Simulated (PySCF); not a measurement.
**Run report: CH4Si, frequency calculation**

CH4Si, computed with RKS PBE0-D4/def2-TZVP, density fitting (PySCF 2.14.0).

The geometry comes from this level: PBE0-D4/def2-TZVP.

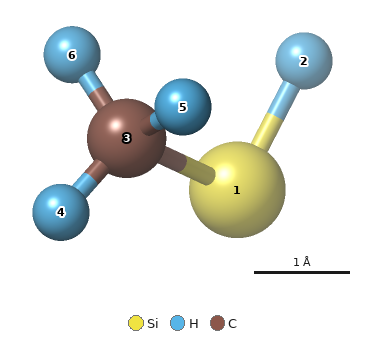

*The input geometry (ball-and-stick view, seen at a tilt; atoms are numbered from 1 in the order of the input).*

## Input
```python
import json, numpy as np
from pyscf import gto, scf, dft, mp, cc
EV, BOHR = 27.211386245988, 0.529177210903
mol = gto.M(atom="""
Si -1.368887 0.569614 -0.254911
H -1.616562 0.359284 1.241314
C 0.103117 1.729717 0.011008
H 0.556701 2.084001 -0.915370
H -0.218856 2.595558 0.604273
H 0.868554 1.228231 0.616534
""", basis="def2-tzvp", charge=0, spin=0, max_memory=8670, verbose=0)
def mean_field(mol, dm=None):
    mf = dft.RKS(mol, xc="pbe0").density_fit()
    mf.conv_tol = 1e-9; mf.grids.level = 4
    mf.kernel(dm0=dm)
    if not mf.converged: mf = mf.newton().run(mf.mo_coeff, mf.mo_occ)
    assert mf.converged
    return mf
def d4(mol):
    from pyscf.dispersion.dftd4 import DFTD4Dispersion
    real = gto.M(atom=[(mol.atom_pure_symbol(i), mol.atom_coord(i)) for i in range(6)], unit='B', charge=mol.charge, spin=None, basis='def2-svp', verbose=0)
    r = DFTD4Dispersion(real, xc="pbe0", atm=True).get_dispersion(grad=True); return r["energy"], r["gradient"]
def energy_and_gradient(mol, dm=None):
    mf = mean_field(mol, dm); e, g = d4(mol)
    return mf, (mf.e_tot + e) * EV, (mf.nuc_grad_method().kernel()[:6] + g) * EV / BOHR
out = {}
from pyscf.hessian import thermo
mf = mean_field(mol); n = mol.natm; h = mf.Hessian().kernel(); x0 = mol.atom_coords()
for i in range(n):
    for a in range(3):
        g = []
        for s in (1, -1):
            x = x0.copy(); x[i, a] += s * 0.005; g.append(d4(mol.set_geom_(x, unit='B', inplace=False))[1])
        h[i, :, a, :] += (g[0] - g[1]) / 0.01
for i in range(n): h[i, i] -= h[i].sum(0)  # translational sum rule: the analytic Hessian lacks the grid's response
w = thermo.harmonic_analysis(mol, h, imaginary_freq=False)['freq_wavenumber']; r = w[w > 0] * 1.239842e-4; T = [298.15, 498.15, 698.15, 898.15]
print("Vibrations: " + " ".join(f"{a:.2f}" for a in w) + f" cm⁻¹, zero-point energy {r.sum() / 2:.6f} eV")
A = [r.sum() / 2 + 8.617333e-5 * t * np.log(1 - np.exp(-r / 8.617333e-5 / t)).sum() for t in T]
out.update(energy=(mf.e_tot + d4(mol)[0]) * EV, converged=True, hessian=(h.transpose(0, 2, 1, 3).reshape(3 * n, -1) * EV / BOHR**2).round(5).tolist(), temperatures=T, free_energy=A)
out['s2'] = mf.spin_square()[0]; out['nelec'] = mol.nelec
print(f"Total energy {out['energy']:.6f} eV, <S^2> {out['s2']:.4f}")
json.dump(out, open("out.json", "w"), default=float)
```

Run on 4 threads of Intel Xeon @ 2.50GHz, 180 GiB of memory available, shared host.

Launch command:
```bash
OMP_NUM_THREADS=4 python run.py
```

## What the program printed
```
Vibrations: 130.84 553.83 625.36 675.66 940.04 1236.93 1419.83 1435.76 2008.48 3016.10 3081.91 3139.19 cm⁻¹, zero-point energy 1.132219 eV
Total energy -8973.887051 eV, <S^2> 0.0000
```

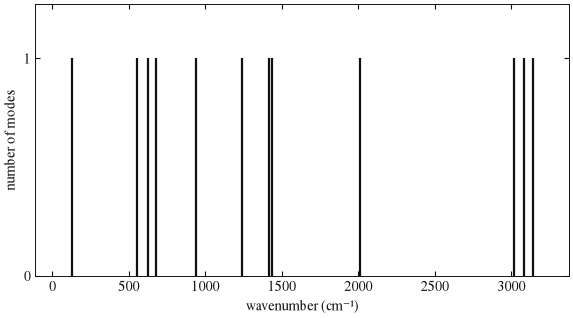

*Harmonic vibrational wavenumbers from the force constants; neighbouring modes closer than 14 cm⁻¹ are counted in one stick.*

12 modes from 131 to 3139 cm⁻¹, none imaginary.

## Key numbers

```tsv
quantity	value
outcome	converged
total energy	−8973.8871 eV
wall time	62 s (CPU time 3.2 min)
peak memory	1.2 GiB
```
